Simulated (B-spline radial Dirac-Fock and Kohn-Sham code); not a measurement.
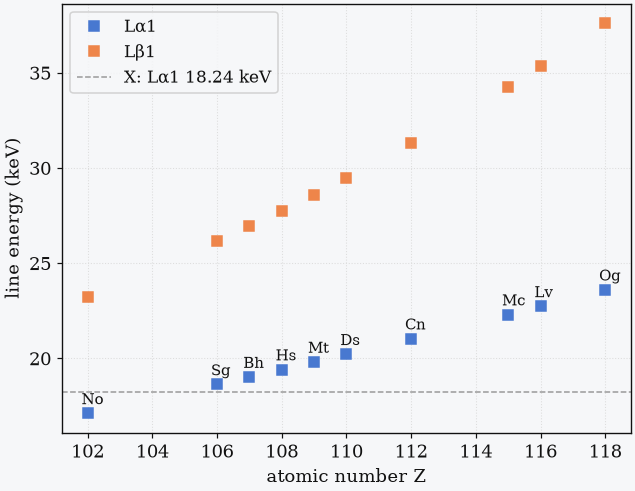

A Moseley plot: X-ray line energies of free neutral atoms against atomic number. Computed with a radial B-spline solver: Dirac–Fock ΔSCF (average of configuration, Fermi nucleus, Breit and QED terms, no correlation).

Question: The dashed line marks the Lα1 energy of an element X that is left out of the plot. Which element is it?

Answer: Dubnium, Z = 105: Lα1 = 18.24 keV falls between No (17.11 keV) and Sg (18.62 keV), and √E is nearly linear in Z.
